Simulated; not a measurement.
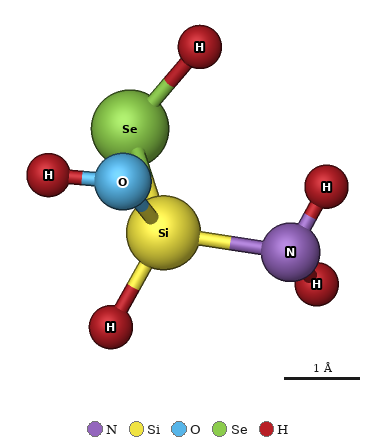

Fig. 1: The structure as given in the input (ball-and-stick view, seen at a tilt). Bond lengths as drawn: H–N 1.01 to 1.11 Å, H–O 1.01 Å, H–Se 1.58 Å, H–Si 1.47 Å, N–Si 1.74 Å, O–Si 1.68 Å and Se–Si 2.23 Å.

Geometry relaxation, with input and output: SiNH5SeO (part 1 of 2)

The run: geometry relaxation of SiNH5SeO. Method and program: RKS PBE/def2-SVP.

It belongs to a series of runs on one base structure; here: end point A relaxed.

**Input file**
```yaml
crystal:
  periodic: [false, false, false]
  atoms:
    - { symbol: "N", position_ang: [-0.5547, 1.2924, 0.5972] }
    - { symbol: Si, position_ang: [0.2887, 0.1771, -0.4444] }
    - { symbol: O, position_ang: [1.7311, -0.2486, 0.314] }
    - { symbol: Se, position_ang: [-0.8994, -1.6793, -0.7702] }
    - { symbol: H, position_ang: [-0.8333, 0.8289, 1.4541] }
    - { symbol: H, position_ang: [-1.5089, 1.5469, 0.1012] }
    - { symbol: H, position_ang: [0.61, 0.8069, -1.7387] }
    - { symbol: H, position_ang: [2.2525, -0.8387, -0.3201] }
    - { symbol: H, position_ang: [-0.9974, -1.9318, 0.7897] }
basis:
  gaussian: { orbitals: def2-SVP }
hamiltonian:
  xc: pbe
relax:
  f_tol: 0.02
  max_steps: 50
output:
  orbitals: {}
```

Machine: 2 threads of Arm Neoverse V1, 24 GiB of memory available, shared host.

Command:
```bash
dft run input.yaml --threads 2 --pin off --max-ram 3072MiB --backend cpu --events-out ev --progress --plain --runs-dir out
```

**The program's output**
```
The last accepted step is kept in [file] (removed where the run ends without a failure and the disk answers)
Engine: dft, aarch64-unknown-linux-gnu
Functional definition: PBE
  parameter kappa = 0.804
  parameter beta = 0.06672455060314922
  exchange = pbe_x(kappa = kappa, mu = beta*pi^2/3)
  correlation = pbe_c(beta = beta)
1147 factors; their error is unknown
mean field evaluation 1: about -76805.5435 eV, gradient 7.7e1 eV
mean field evaluation 2: about -76698.9594 eV, gradient 1.9e2 eV
mean field evaluation 4: about -76816.0981 eV, gradient 1.8e1 eV
mean field evaluation 8: about -76816.8635 eV, gradient 1.8e-1 eV
mean field evaluation 16: about -76816.7173 eV, gradient 1.3e-3 eV
mean field -76816.71734188 eV, -2822.9622940728 hartree, gradient 1.8e-5 eV, S^2 0.000000; 0 other end points of the search recorded, 0 dependent functions left out
the calculation of the forces begins
reference -76816.71737428 eV, -2822.9622952638 hartree; 34, 34 occupied and 69, 69 virtual orbitals, 1147 factors
relax step   1: F+E_penalty+E_count = -76816.71734188 eV  Δ(F+E_penalty+E_count) = +0.000e0 eV  max|allowed force component| = 2.119e0 eV/Å  Δτ_max = 0.0000 Å  (29 SCF iters, accepted)
these checks for a lower state are left out or cut short: starts, cluster_reference, orbital_swaps, neighbouring_geometries, increment
1147 factors; their error is unknown
mean field -76817.03405017 eV, -2822.9739328880 hartree, gradient 2.3e-5 eV, S^2 0.000000; 0 other end points of the search recorded, 0 dependent functions left out
the calculation of the forces begins
reference -76817.03408269 eV, -2822.9739340832 hartree; 34, 34 occupied and 69, 69 virtual orbitals, 1147 factors
relax step   2: F+E_penalty+E_count = -76817.03405017 eV  Δ(F+E_penalty+E_count) = -3.167e-1 eV  max|allowed force component| = 9.303e-1 eV/Å  Δτ_max = 0.1920 Å  (35 SCF iters, accepted)
these checks for a lower state are left out or cut short: starts, cluster_reference, orbital_swaps, neighbouring_geometries, increment
1147 factors; their error is unknown
mean field evaluation 32: about -76817.1137 eV, gradient 9.1e-5 eV
mean field -76817.11371361 eV, -2822.9768604655 hartree, gradient 2.5e-5 eV, S^2 0.000000; 0 other end points of the search recorded, 0 dependent functions left out
the calculation of the forces begins
reference -76817.11374633 eV, -2822.9768616678 hartree; 34, 34 occupied and 69, 69 virtual orbitals, 1147 factors
relax step   3: F+E_penalty+E_count = -76817.11371361 eV  Δ(F+E_penalty+E_count) = -7.966e-2 eV  max|allowed force component| = 5.796e-1 eV/Å  Δτ_max = 0.0966 Å  (28 SCF iters, accepted)
these checks for a lower state are left out or cut short: starts, cluster_reference, orbital_swaps, neighbouring_geometries, increment
1147 factors; their error is unknown
mean field -76817.17516901 eV, -2822.9791189096 hartree, gradient 2.0e-5 eV, S^2 0.000000; 0 other end points of the search recorded, 0 dependent functions left out
the calculation of the forces begins
reference -76817.17520187 eV, -2822.9791201171 hartree; 34, 34 occupied and 69, 69 virtual orbitals, 1147 factors
relax step   4: F+E_penalty+E_count = -76817.17516901 eV  Δ(F+E_penalty+E_count) = -6.146e-2 eV  max|allowed force component| = 3.386e-1 eV/Å  Δτ_max = 0.2000 Å  (34 SCF iters, accepted)
these checks for a lower state are left out or cut short: starts, cluster_reference, orbital_swaps, neighbouring_geometries, increment
1147 factors; their error is unknown
mean field -76817.18759076 eV, -2822.9795754006 hartree, gradient 2.1e-5 eV, S^2 0.000000; 0 other end points of the search recorded, 0 dependent functions left out
the calculation of the forces begins
reference -76817.18762371 eV, -2822.9795766114 hartree; 34, 34 occupied and 69, 69 virtual orbitals, 1147 factors
relax step   5: F+E_penalty+E_count = -76817.18759076 eV  Δ(F+E_penalty+E_count) = -1.242e-2 eV  max|allowed force component| = 1.747e-1 eV/Å  Δτ_max = 0.0656 Å  (28 SCF iters, accepted)
these checks for a lower state are left out or cut short: starts, cluster_reference, orbital_swaps, neighbouring_geometries, increment
1147 factors; their error is unknown
mean field -76817.19305137 eV, -2822.9797760741 hartree, gradient 7.4e-6 eV, S^2 0.000000; 0 other end points of the search recorded, 0 dependent functions left out
the calculation of the forces begins
reference -76817.19308414 eV, -2822.9797772784 hartree; 34, 34 occupied and 69, 69 virtual orbitals, 1147 factors
relax step   6: F+E_penalty+E_count = -76817.19305137 eV  Δ(F+E_penalty+E_count) = -5.461e-3 eV  max|allowed force component| = 2.518e-1 eV/Å  Δτ_max = 0.0951 Å  (29 SCF iters, accepted)
these checks for a lower state are left out or cut short: starts, cluster_reference, orbital_swaps, neighbouring_geometries, increment
1147 factors; their error is unknown
mean field evaluation 64: about -76817.1949 eV, gradient 1.7e-5 eV
mean field -76817.19493695 eV, -2822.9798453679 hartree, gradient 1.7e-5 eV, S^2 0.000000; 0 other end points of the search recorded, 0 dependent functions left out
the calculation of the forces begins
reference -76817.19496985 eV, -2822.9798465771 hartree; 34, 34 occupied and 69, 69 virtual orbitals, 1147 factors
relax step   7: F+E_penalty+E_count = -76817.19493695 eV  Δ(F+E_penalty+E_count) = -1.886e-3 eV  max|allowed force component| = 2.059e-1 eV/Å  Δτ_max = 0.0375 Å  (29 SCF iters, accepted)
these checks for a lower state are left out or cut short: starts, cluster_reference, orbital_swaps, neighbouring_geometries, increment
1147 factors; their error is unknown
mean field -76817.19295254 eV, -2822.9797724424 hartree, gradient 2.3e-5 eV, S^2 0.000000; 0 other end points of the search recorded, 0 dependent functions left out
the calculation of the forces begins
reference -76817.19298541 eV, -2822.9797736501 hartree; 34, 34 occupied and 69, 69 virtual orbitals, 1147 factors
relax step   8: F+E_penalty+E_count = -76817.19295254 eV  Δ(F+E_penalty+E_count) = +1.984e-3 eV  max|allowed force component| = 3.294e-1 eV/Å  Δτ_max = 0.0583 Å  (28 SCF iters, rejected (line search))
these checks for a lower state are left out or cut short: starts, cluster_reference, orbital_swaps, neighbouring_geometries, increment
1147 factors; their error is unknown
mean field -76817.19674866 eV, -2822.9799119472 hartree, gradient 1.7e-5 eV, S^2 0.000000; 0 other end points of the search recorded, 0 dependent functions left out
the calculation of the forces begins
reference -76817.19678155 eV, -2822.9799131558 hartree; 34, 34 occupied and 69, 69 virtual orbitals, 1147 factors
relax step   9: F+E_penalty+E_count = -76817.19674866 eV  Δ(F+E_penalty+E_count) = -1.812e-3 eV  max|allowed force component| = 2.279e-2 eV/Å  Δτ_max = 0.0291 Å  (29 SCF iters, accepted)
these checks for a lower state are left out or cut short: starts, cluster_reference, orbital_swaps, neighbouring_geometries, increment
1147 factors; their error is unknown
mean field -76817.19568676 eV, -2822.9798729230 hartree, gradient 1.7e-5 eV, S^2 0.000000; 0 other end points of the search recorded, 0 dependent functions left out
the calculation of the forces begins
reference -76817.19571968 eV, -2822.9798741330 hartree; 34, 34 occupied and 69, 69 virtual orbitals, 1147 factors
relax step  10: F+E_penalty+E_count = -76817.19568676 eV  Δ(F+E_penalty+E_count) = +1.062e-3 eV  max|allowed force component| = 7.977e-2 eV/Å  Δτ_max = 0.0238 Å  (29 SCF iters, rejected (line search))
these checks for a lower state are left out or cut short: starts, cluster_reference, orbital_swaps, neighbouring_geometries, increment
1147 factors; their error is unknown
mean field -76817.19689261 eV, -2822.9799172372 hartree, gradient 1.7e-5 eV, S^2 0.000000; 0 other end points of the search recorded, 0 dependent functions left out
the calculation of the forces begins
reference -76817.19692550 eV, -2822.9799184460 hartree; 34, 34 occupied and 69, 69 virtual orbitals, 1147 factors
relax step  11: F+E_penalty+E_count = -76817.19689261 eV  Δ(F+E_penalty+E_count) = -1.439e-4 eV  max|allowed force component| = 2.238e-2 eV/Å  Δτ_max = 0.0119 Å  (30 SCF iters, accepted)
these checks for a lower state are left out or cut short: starts, cluster_reference, orbital_swaps, neighbouring_geometries, increment
1147 factors; their error is unknown
mean field evaluation 96: about -76817.1969 eV, gradient 3.2e-4 eV
mean field -76817.19690645 eV, -2822.9799177458 hartree, gradient 9.6e-6 eV, S^2 0.000000; 0 other end points of the search recorded, 0 dependent functions left out
the calculation of the forces begins
reference -76817.19693934 eV, -2822.9799189546 hartree; 34, 34 occupied and 69, 69 virtual orbitals, 1147 factors
relax step  12: F+E_penalty+E_count = -76817.19690645 eV  Δ(F+E_penalty+E_count) = -1.384e-5 eV  max|allowed force component| = 2.088e-3 eV/Å  Δτ_max = 0.0017 Å  (22 SCF iters, accepted)
```

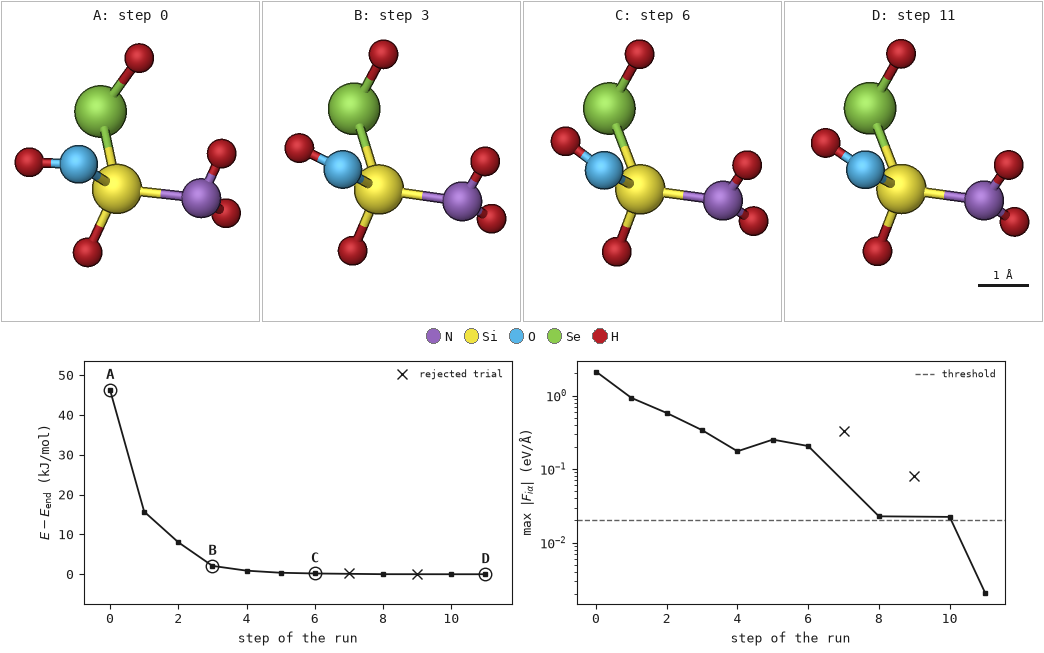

Fig. 2: Frames of the relaxation (ball-and-stick view, seen at a tilt) above the curves, on which the letters mark them (the first geometry is step 0 here and step 1 in the log).

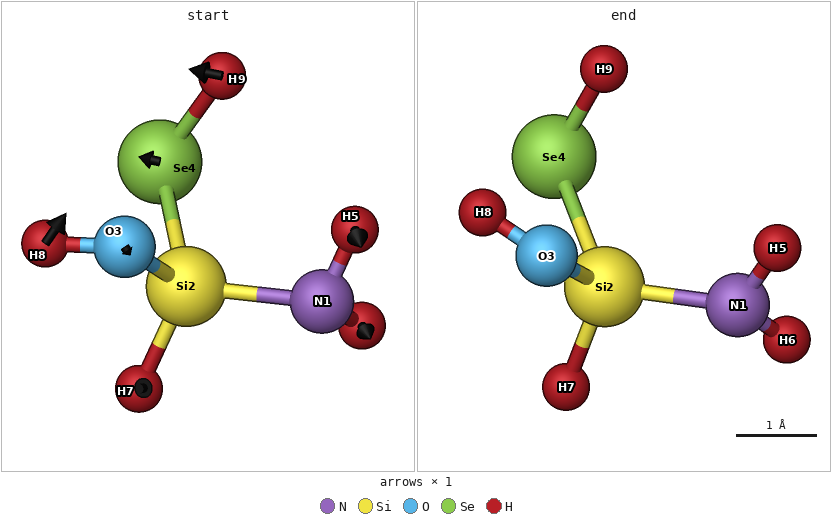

Fig. 3: Before (left) and after (right) the relaxation, at one scale (ball-and-stick view, seen at a tilt). The black arrows give the displacements, at true length. The energy falls by 46.3 kJ/mol in 11 geometry steps. The largest force component goes from 2.1 to 0.0021 eV/Å. The line search rejected the trial steps at points 7, 9 (counted from 0) and went back. The atom that moves furthest after the best rigid fit is H8 (0.47 Å). By element the largest moves are H 0.47 Å, Se 0.28 Å, O 0.13 Å, Si 0.06 Å, N 0.05 Å. Distances before and after: Si2–Se4 2.228 → 2.333 Å, Se4–H9 1.583 → 1.487 Å, N1–H6 1.105 → 1.023 Å, O3–H8 1.011 → 0.974 Å. Among the angles that change: Si2–N1–H6 107.3° → 119.0°, Si2–N1–H5 110.2° → 119.6°, N1–Si2–Se4 111.2° → 120.1°. (Atoms are counted from 1 in the order of the input.)

```
1147 factors; their error is unknown
mean field -76817.19690645 eV, -2822.9799177458 hartree, gradient 1.0e-5 eV, S^2 0.000000; 1 other end points of the search recorded, 0 dependent functions left out
the calculation of the forces begins
reference -76817.19693934 eV, -2822.9799189546 hartree; 34, 34 occupied and 69, 69 virtual orbitals, 1147 factors
Total energy: -76817.19693934 eV, -2822.9799189546 hartree
Atom 0 at    -0.559646     1.320973     0.556575 Å, force    -0.001993     0.001113     0.002088 eV/Å
Atom 1 at     0.228660     0.179147    -0.467532 Å, force     0.000940    -0.001843    -0.000830 eV/Å
Atom 2 at     1.697800    -0.124737     0.285362 Å, force    -0.000384    -0.000112    -0.000340 eV/Å
Atom 3 at    -0.770724    -1.881454    -0.911226 Å, force     0.000238     0.000231     0.000474 eV/Å
Atom 4 at    -0.630912     1.134298     1.559974 Å, force     0.000206     0.000387    -0.000322 eV/Å
Atom 5 at    -1.390299     1.806724     0.210745 Å, force     0.001045    -0.000434    -0.000442 eV/Å
Atom 6 at     0.295640     0.780955    -1.840857 Å, force    -0.000230     0.000347    -0.000306 eV/Å
Atom 7 at     2.038571    -1.010030     0.062275 Å, force     0.000344     0.000108     0.000117 eV/Å
```

The PBE/def2-SVP relaxation behind this (9 atoms in its input) took 25 s of wall time on 2 threads of Arm Neoverse V1. The machine was shared with other jobs. The program was a development build.
